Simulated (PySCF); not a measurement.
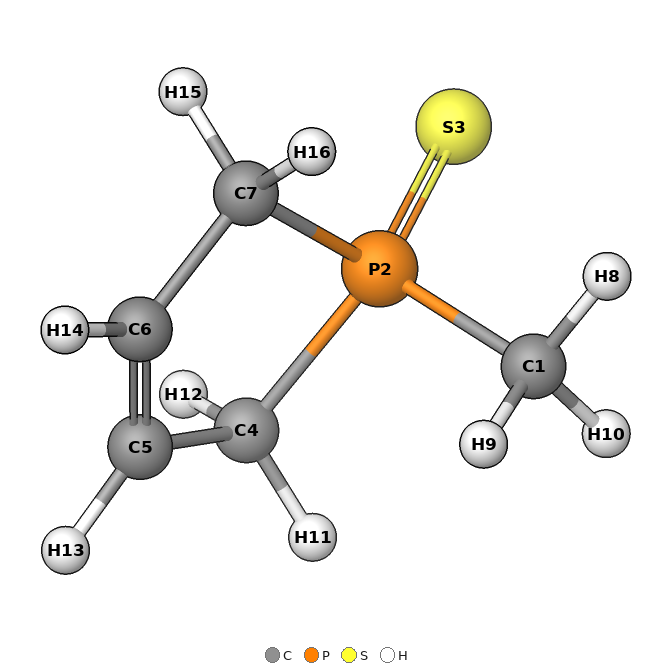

The geometry was computed by an optimisation with PBE0-D3(BJ)/def2-SVP. No frequency run is at hand to confirm it as a minimum. Method: B3LYP/pcJ-1 indirect spin-spin coupling, non-relativistic, gas phase (PySCF 2.14.0). Isotopes: 13C, 1H, 31P, 33S.

Give the spin–spin coupling constants of these pairs, with the number of bonds between them: C1/P2, P2/C4, P2/C7, P2/S3, P2/H10, P2/H16, P2/H8, P2/C5, P2/H12, P2/H15, P2/C6, P2/H11, P2/H9, P2/H13.

```json
{"pair": "C1, P2", "bonds apart": "1", "J (Hz)": "40.1"}
{"pair": "P2, C4", "bonds apart": "1", "J (Hz)": "42.7"}
{"pair": "P2, C7", "bonds apart": "1", "J (Hz)": "42.5"}
{"pair": "P2, S3", "bonds apart": "1", "J (Hz)": "−182.7"}
{"pair": "P2, H10", "bonds apart": "2", "J (Hz)": "−9.3"}
{"pair": "P2, H16", "bonds apart": "2", "J (Hz)": "−6.4"}
{"pair": "P2, H8", "bonds apart": "2", "J (Hz)": "−9.4"}
{"pair": "P2, C5", "bonds apart": "2", "J (Hz)": "10.5"}
{"pair": "P2, H12", "bonds apart": "2", "J (Hz)": "−6.3"}
{"pair": "P2, H15", "bonds apart": "2", "J (Hz)": "−6.1"}
{"pair": "P2, C6", "bonds apart": "2", "J (Hz)": "10.5"}
{"pair": "P2, H11", "bonds apart": "2", "J (Hz)": "−6.4"}
{"pair": "P2, H9", "bonds apart": "2", "J (Hz)": "−4.6"}
{"pair": "P2, H13", "bonds apart": "3", "J (Hz)": "29.4"}
```

Time and hardware: the B3LYP/pcJ-1 indirect spin-spin coupling run behind this (16 atoms in its input) took 56 s of wall time on one thread of Intel Xeon 6975P-C, with a peak memory of 1.3 GiB. The host was shared with other jobs, which can slow a run.
